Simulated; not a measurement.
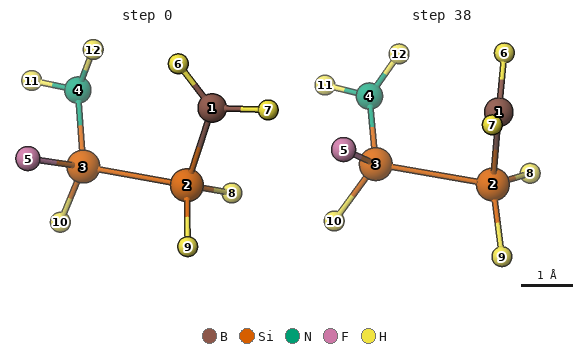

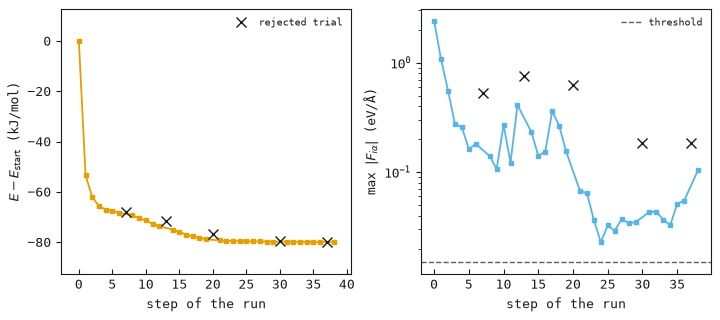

First and last geometry of a relaxation of BSi₂NH₇F, with the history of the run. Style: ball-and-stick. Shown at a tilt.

The run was meant to prepare an end point of a later path (inversion) calculation, from a guessed geometry; whether the relaxed structure still is that end point isn't judged here.

Computed with RKS PBE-D4/def2-SVP. (no spin polarisation; force threshold 0.015 eV/Å; at most 40 steps)

Read the history and describe the run.

The relaxation stopped without meeting its thresholds, so the last structure isn't shown to be converged. H7 moves most after the best rigid fit: 1.61 Å. Largest moves by element: H 1.61 Å, F 0.62 Å, Si 0.28 Å, B 0.21 Å, N 0.14 Å. Some distances before and after: Si2–Si3 2.210 → 2.375 Å, B1–H6 1.115 → 1.219 Å, Si2–H8 1.429 → 1.507 Å, Si3–H10 1.438 → 1.504 Å. Among the angles between lasting bonds that change: B1–Si2–Si3 107.8° → 93.2°, Si3–N4–H12 107.9° → 121.2°, Si3–N4–H11 112.9° → 121.5°. Among other motions, groups turn about B1–Si2 by about 85°, Si2–Si3 by about 25°. After 33 accepted moves (38 points after the start) the energy has fallen by 80.0 kJ/mol. Largest force component: 2.4 eV/Å at the start, 0.1 eV/Å at the end. The line search rejected the trial steps at points 7, 13, 20, 30, 37 of the run, counted from 0.

```tsv
step	E − E(0), kJ/mol	largest force component, eV/Å	note
0	0.00	2.4130	
1	-53.40	1.0697	
2	-62.09	0.5554	
3	-65.71	0.2748	
4	-67.04	0.2570	
5	-67.61	0.1623	
6	-68.24	0.1812	
7	-67.92	0.5259	rejected
8	-69.40	0.1401	
9	-70.48	0.1064	
10	-71.35	0.2705	
11	-72.73	0.1220	
13	-71.62	0.7498	rejected
14	-75.03	0.2330	
16	-77.01	0.1538	
17	-77.73	0.3599	
19	-78.89	0.1545	
20	-76.63	0.6195	rejected
22	-79.50	0.0642	
23	-79.56	0.0365	
25	-79.67	0.0326	
26	-79.71	0.0291	
28	-79.78	0.0341	
29	-79.82	0.0349	
31	-79.82	0.0432	
32	-79.88	0.0434	
34	-79.92	0.0327	
35	-79.95	0.0513	
37	-79.89	0.1861	rejected
38	-80.01	0.1045
```

The PBE-D4/def2-SVP relaxation behind this (12 atoms in its input) lasted 1.7 min of wall time on 2 threads of Intel Xeon Platinum 8375C (Ice Lake), with a peak memory of 0.18 GiB. The command was `dft run input.yaml --threads 2 --pin off --max-ram 3072MiB --backend cpu --events-out ev --progress --plain --runs-dir out`. The host was shared, and the program was a development build.
